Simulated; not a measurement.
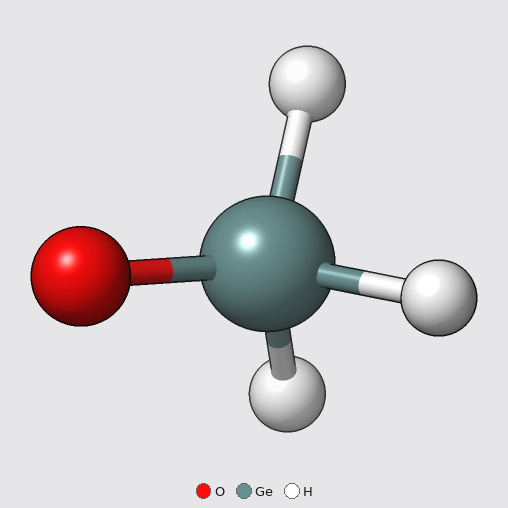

Source: calculation with the program.

Rendered structure (ball-and-stick style).

The species has charge −1 and is a spin singlet.

Description:

It has 5 atoms: 1 germanium, 3 hydrogen and 1 oxygen (GeH3O(-)). The point group is C3v. Coordination: 1 Ge tetrahedral.

Run time: the PBE0-D4/def2-TZVPD run behind this (5 atoms in its input) took 6.5 s of wall time on 2 threads of Arm Neoverse V2. The host was shared, so the time is rough. The program was a development build.
